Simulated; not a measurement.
# Emission and its phonon sideband

A model of a colour centre with displaced harmonic modes; the modes are chosen for illustration and stand for no material. The left panel shows one vibration and how strongly an electronic transition excites it, the right one the spectrum that follows, at 150 K, 200 K and 400 K. The transition without any vibration lies at 4.145 eV (dashed).

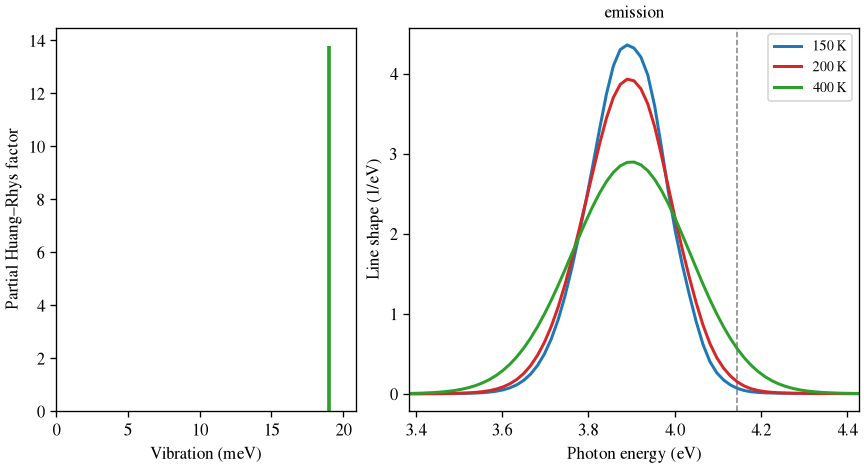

The Huang–Rhys factor is 13.80, the mean number of quanta that the transition leaves behind at low temperature, and the relaxation energy 0.26 eV. At absolute zero the zero-phonon line has a share exp(−13.80) = 1.0 × 10⁻⁶ of the line shape, before the factor of the photon energy that emission and absorption add, so the spectrum is all sideband. From 150 K to 400 K the emission's width at half height goes from 192 to 304 meV.

Unless a measurement is named, the values are calculated.

Measured cost: 0.87 s on 1 thread of Arm Neoverse N1, shared host (sum-sidebands (post-processing)).
